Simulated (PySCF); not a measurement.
**C2H4Si, SMILES `[SiH3]C#C`: what the electrons do**

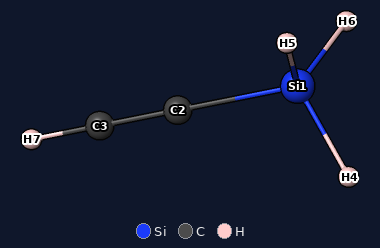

The molecule, with its atoms numbered as below. No frequency check shows the geometry to be a minimum.

Geometry (Å), atoms numbered from 1:

```
Si1      1.0710   -0.0000    0.0000
C2      -0.7774    0.0001    0.0002
C3      -1.9796   -0.0000   -0.0001
H4       1.5262   -1.1842   -0.7337
H5       1.5275   -0.0434    1.3909
H6       1.5261    1.2275   -0.6586
H7      -3.0322   -0.0001   -0.0000
```

### 1. Bonding charge

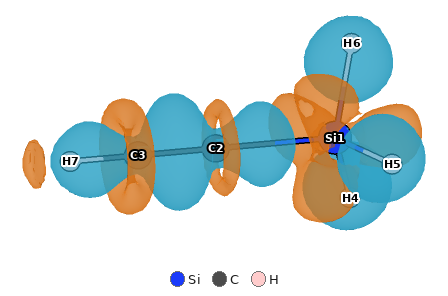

Deformation density (molecule less spherical, spin-averaged free atoms at the same positions), surfaces at ±0.06 e/Å³; light blue: gain, orange: loss.

Method: BP86/6-31+G*; geometry: GFN2-xTB; program: PySCF.

> Describe the bonding that the map shows.

C2–C3: +0.74 e/Å³ at the bond critical point (bond length 1.20 Å). C3–H7: +0.70 e/Å³ at the bond critical point (bond length 1.05 Å). Si1–H5, Si1–H4 and Si1–H6: +0.19 e/Å³ at the bond critical point (bond length 1.47 Å). Si1–C2: +0.12 e/Å³ at the bond critical point (bond length 1.85 Å); up to 0.6 Å beside the axis the gain reaches +0.40 e/Å³. In all, 1.5 electrons gather in the regions of gain relative to the promolecule. A small or negative value marks a very polar bond, one between electron-rich atoms, whose free-atom densities already overlap strongly, a long bond to a heavier atom, or a closed-shell contact such as a hydrogen bond.

### 2. Bond critical points

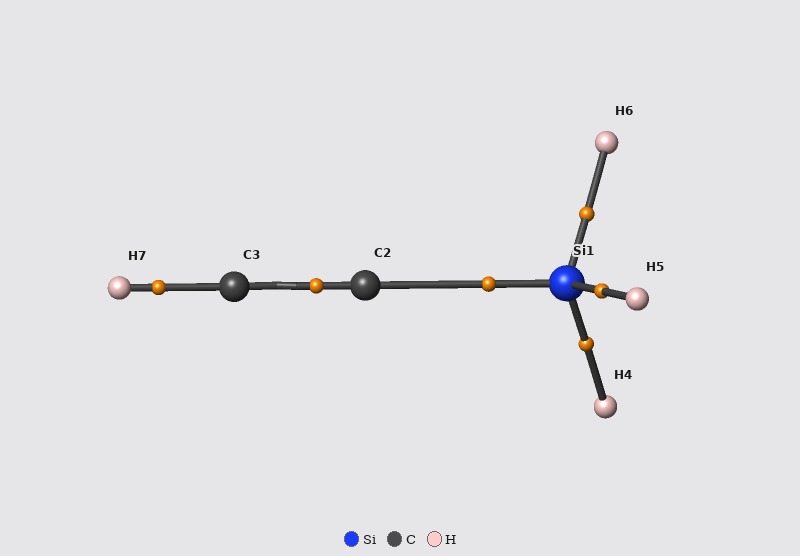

Molecular graph of the electron density (QTAIM): bond paths, bond critical points (orange), ring points (yellow, if any); weak paths are dashed.

> How many critical points of each kind are there, and does the count close?

7 nuclei, 6 bond, 0 ring and 0 cage critical points: 7 − 6 + 0 − 0 = 1, as the Poincaré–Hopf relation requires.

> Give the properties at the bond critical points.

```tsv
bond	length (Å)	ρ (a.u.)	∇²ρ (a.u.)	ε	H (a.u.)
C2–C3	1.202	0.408	−0.91	0.00	−0.711
C3–H7	1.053	0.291	−1.16	0.00	−0.322
Si1–H5 (3 alike)	1.465	0.120	+0.17	0.01	−0.080
Si1–C2	1.848	0.112	+0.33	0.00	−0.059
```

> What kind of interaction is Si1–H5?

Polar or intermediate (positive Laplacian, negative energy density H): ρ = 0.120, ∇²ρ = +0.17, H = −0.080 a.u.

### 3. Local ionisation energy

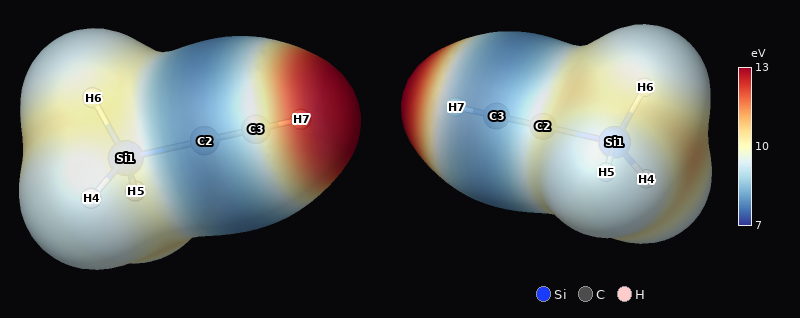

Average local ionisation energy on the surface of electron density 0.001 a.u. (back view left, front view right).

> Locate the minima of the map.

The lowest value is 7.9 eV, off the C2–C3 bond (2.1 to 2.2 Å from its atoms), and at like points elsewhere. Further minima include 9.1 eV, 1.5 Å from H6, and at like points elsewhere. For comparison, the highest occupied orbital lies at −7.1 eV.

### 4. Localised orbitals

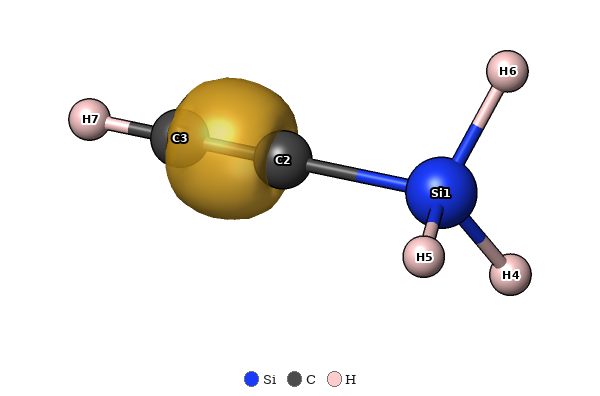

Intrinsic bond orbitals (IBO), occupied; each surface holds about 70 % of the orbital's density. Energies are diagonal elements of the Fock matrix.

Computed with PySCF, M06-2X/def2-SVP, geometry: GFN2-xTB.

> What does this orbital represent?

σ bond C3–C2 (C3 50 %, C2 49 %; −21.7 eV).

### 5. Stretching a bond

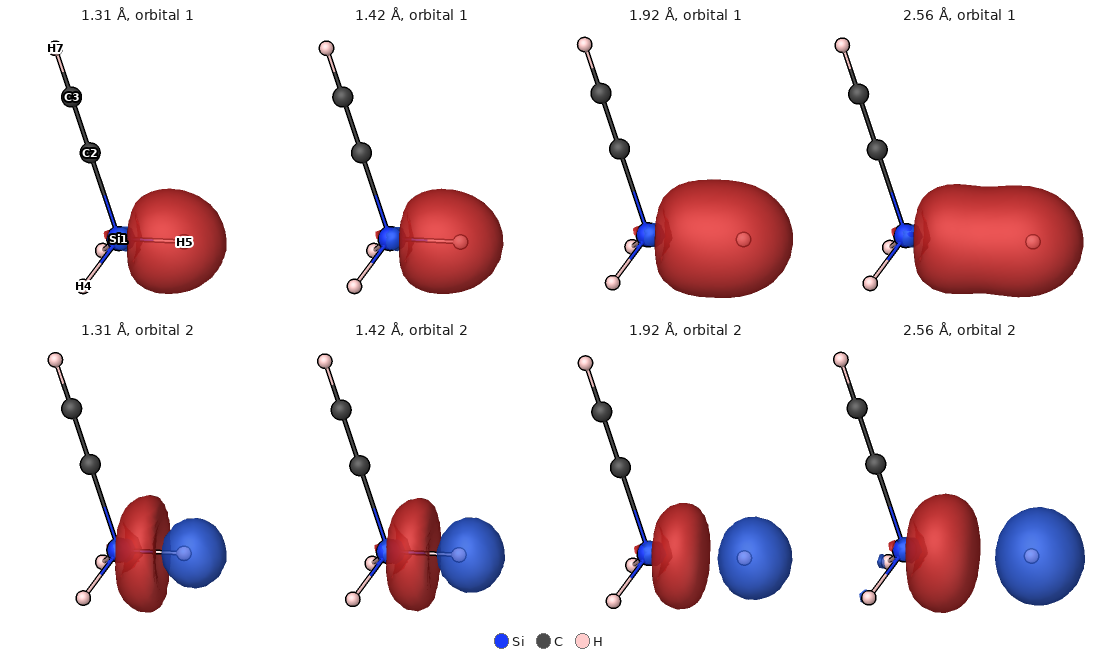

Rigid stretch of the Si1–H5 bond. The two CASSCF(2,2) natural orbitals nearest half filling (orbital 1 the more occupied).

Computed with PySCF, def2-SVPD basis, geometry: GFN2-xTB.

> How do the occupations change along the stretch?

1.31 Å: 1.99 and 0.01; 1.42 Å: 1.98 and 0.02; 1.92 Å: 1.95 and 0.06; 2.56 Å: 1.79 and 0.21. At the longest distance computed (3.98 Å) they are 1.19 and 0.81, and the effective number of unpaired electrons is 1.9.

> Where does the UHF solution part from RHF?

Between 1.92 Å (⟨S²⟩ = 0, the two coincide) and 2.20 Å (⟨S²⟩ = 0.15); at 3.98 Å ⟨S²⟩ is 1.05 and UHF lies 3.4 eV below RHF.

> How much energy does the stretch cost?

By CASSCF, 3.6 eV from the lowest point of the scan (1.56 Å) to 3.98 Å; RHF gives 6.6 eV from its own lowest point. The fragments aren't relaxed and dynamic correlation is missing, so this isn't a bond dissociation energy.

Cost: 3 timed runs behind this (inputs of 7 atoms) took 5.5 s to 1.8 min of wall time each, on one thread of Intel Xeon Platinum 8488C (Sapphire Rapids). The hosts were shared with other jobs.
